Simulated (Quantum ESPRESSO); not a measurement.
# Energy and gap at +3 % biaxial strain: 1T-ZrSSe, 1 layer

Method. Quantum ESPRESSO 7.5 driven by ASE, PBE, GBRV ultrasoft, ESM (bc1); atomic heights clamped; cell area 12.124 Å² at zero strain.

```
strain (%)  energy (meV a cell)  gap on the mesh (eV)
        −3                88.32                 0.489
      −1.5                20.79                 0.621
         0                 0.00                 0.738
      +1.5                21.41                 0.839
```

To predict: What are energy and gap at +3 %, and how stiff is the sheet?

By hand: About zero, E'' = (20.79 + 21.41 − 2 × 0.00)/1.5² = 18.76 meV per %² and E' = (21.41 − 20.79)/3 = 0.21 meV per %. With E = A K ε², where K = (C11 + C22)/2 + C12 (C11 + C12 for a hexagonal sheet), K = 18.76 × 10/(2 × 12.124) × 16.02 = 124 N/m. The parabola gives E(+3 %) = 0.00 + 3 × (0.21) + 4.5 × 18.76 = 85.0 meV. Continuing the last slope, the gap is 2 × 0.839 − 0.738 = 0.940 eV.

What the calculation gave: E = 80.9 meV and the gap 0.927 eV. The parabola misses by +4.1 meV, too high, since bonds soften under tension. The gap's line misses by +0.013 eV.

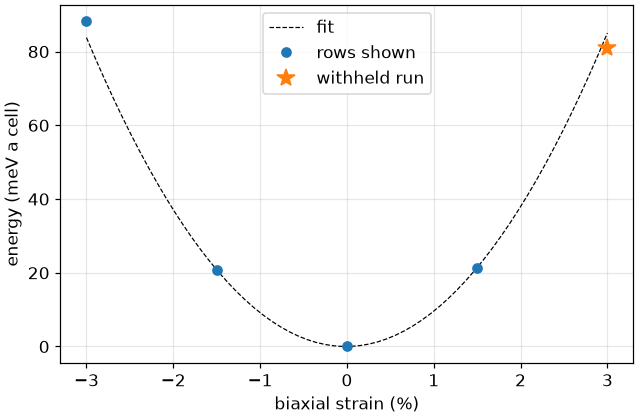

The rows shown, the fit and the withheld run.

**Limits.** Clamped heights stiffen sheets with several planes. Semilocal gap, no spin-orbit coupling.

Cost of the run (Quantum ESPRESSO, whole script of 5 runs, PBE, ZrSeS, k-mesh 12×12×1, cutoff 40 Ry): 2.8 min of wall time on 4 MPI ranks of Arm Neoverse V2, shared host.

[Logs are printed without paths, hosts, clocks, repeated set-up lines and the standing remarks that a program may print on its own settings, such as how far it seeks lower states.]
